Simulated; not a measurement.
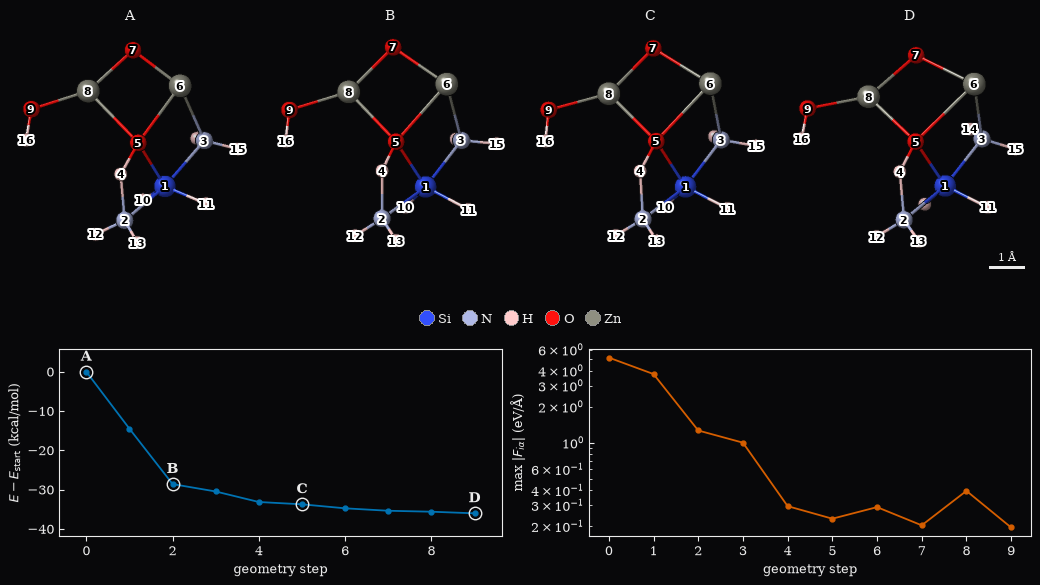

Frames of a saddle-point search of Zn₂SiN₂H₈O₃ (multiplicity 3), marked on the history of the run. A ball-and-stick model, seen at a tilt.

The calculation used UKS PBE0-D4/def2-SVP.

Input file:
```yaml
crystal:
  periodic: [false, false, false]
  atoms:
    - {symbol: Si, position_ang: [-0.930100, 0.409400, -0.523800]}
    - {symbol: N, position_ang: [-0.052800, -0.133800, -2.103100]}
    - {symbol: N, position_ang: [-1.478400, 1.093100, 1.235700]}
    - {symbol: H, position_ang: [0.891600, 0.123300, -1.139500]}
    - {symbol: O, position_ang: [0.681100, 0.379000, 0.006200]}
    - {symbol: Zn, position_ang: [0.351300, 1.237800, 1.985100]}
    - {symbol: O, position_ang: [1.413500, 0.127700, 2.756800]}
    - {symbol: Zn, position_ang: [1.755000, -0.933600, 1.354500]}
    - {symbol: O, position_ang: [2.390400, -2.351900, 0.607600]}
    - {symbol: H, position_ang: [-1.673000, -0.838000, -0.325400]}
    - {symbol: H, position_ang: [-1.308500, 1.701400, -1.112200]}
    - {symbol: H, position_ang: [-0.087200, -1.100100, -2.392000]}
    - {symbol: H, position_ang: [-0.080800, 0.435700, -2.935400]}
    - {symbol: H, position_ang: [-2.018200, 0.406400, 1.751300]}
    - {symbol: H, position_ang: [-2.070300, 1.910300, 1.158000]}
    - {symbol: H, position_ang: [2.216300, -2.466700, -0.323900]}
basis:
  gaussian: {orbitals: def2-SVP}
magnetization: {spin_polarized: true, initial_magnetization: 2}
hamiltonian: {xc: pbe0, dispersion: d4}
saddle:
  max_steps: 30
  mode_guess:
    - [0.0758, 0.0193, 0.2745]
    - [0.2314, -0.1237, 0.0889]
    - [-0.0492, 0.0440, 0.0535]
    - [-0.4219, 0.0805, -0.7544]
    - [-0.0145, 0.0479, 0.1711]
    - [0.0378, -0.0349, -0.0403]
    - [0.0053, 0.0047, 0.0334]
    - [-0.0071, 0.0034, 0.0012]
    - [0.0003, -0.0001, 0.0010]
    - [0.0239, 0.0220, -0.0300]
    - [-0.0113, -0.0379, -0.0145]
    - [0.1017, -0.0321, 0.0710]
    - [0.0929, -0.0518, 0.0773]
    - [-0.0387, 0.0197, 0.0352]
    - [-0.0272, 0.0378, 0.0313]
    - [0.0008, 0.0013, 0.0009]
```

Command:
```bash
dft run in.yaml --threads 5 --pin off --events-out ev --progress --plain --max-ram 66560MiB --backend cuda --devices 0, --max-vram 37GiB
```

**Describe the path.**

The run was cut off at its time limit before the relaxation converged, so the last structure is only a point on the way. The input was poor on purpose: wrong multiplicity. After 9 geometry steps the energy has fallen by 36.0 kcal/mol. Largest force component: 5.2 eV/Å at the start, 0.2 eV/Å at the end. The largest move after the best rigid fit is that of Zn6, 0.56 Å. By element the largest moves are Zn 0.56 Å, O 0.35 Å, H 0.34 Å, N 0.10 Å, Si 0.02 Å. Among the contacts that change: Zn6–O7 1.719 → 2.082 Å, O5–Zn6 2.182 → 2.408 Å, O5–Zn8 2.167 → 2.005 Å, O7–Zn8 1.791 → 1.922 Å. Among the angles between lasting bonds that change: N3–Zn6–O7 133.8° → 96.7°, H10–Si1–H11 132.2° → 121.1°, O5–Si1–H11 112.7° → 120.1°. From step 0 to 2: Zn6 moves most (0.28 Å), energy −28.6 kcal/mol. From step 2 to 5: Zn6 moves most (0.14 Å), energy −5.14 kcal/mol. From step 5 to 9: H14 moves most (0.28 Å), energy −2.29 kcal/mol.

Run time: the run behind this (16 atoms in its input) was stopped at its time limit after 2.5 min of wall time on one NVIDIA H100 GPU, with 5 threads of AMD EPYC 7R13. The host and GPU were shared with other jobs. The program was a development build.
